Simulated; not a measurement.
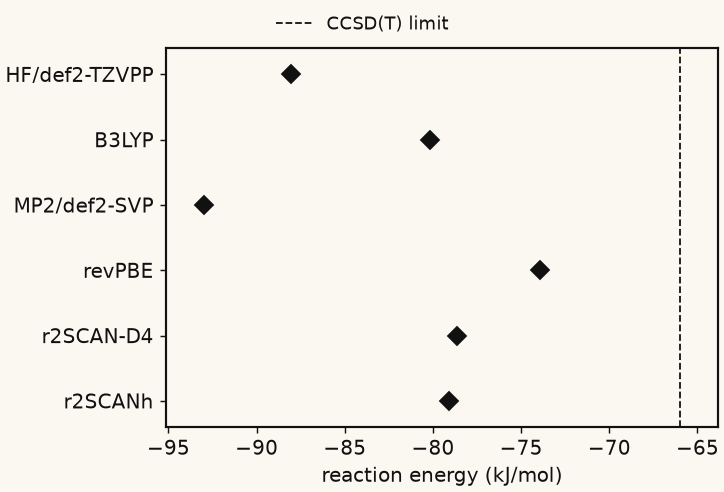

Electronic reaction energy of InBH₄Te ([InH2][BH][TeH]) + HCl (Cl) → BH₂TeCl (ClB[TeH]) + InH₃ ([InH3]) (SMILES in brackets) at several levels (functionals in def2-TZVPP unless a basis is named), isolated molecules at PBE0-D4 triple-zeta geometries, minima by their frequencies, no zero-point or thermal terms. The line is frozen-core CCSD(T) at the basis limit (MP2 extrapolated from triple and quadruple zeta, plus CCSD(T) less MP2 in a smaller set). No dispersion term is added to B3LYP, revPBE and r2SCANh. The distance of MP2/def2-SVP to the limit includes basis error. Core potentials past Kr.

Question: What range do the values span, the line included?

Answer: From −93.0 kJ/mol (MP2/def2-SVP) to −66.0 kJ/mol (CCSD(T) limit).

Question: Which level comes closest to the line (CCSD(T) limit), and which misses most?

Answer: Closest revPBE (−74.0 kJ/mol), against −66.0 kJ/mol; farthest MP2/def2-SVP (−93.0 kJ/mol).

Caveats: outer-core shells are correlated without core-valence functions, which makes the correlated values less sure; spin-orbit coupling is left out, and with In and Te it can shift these values.
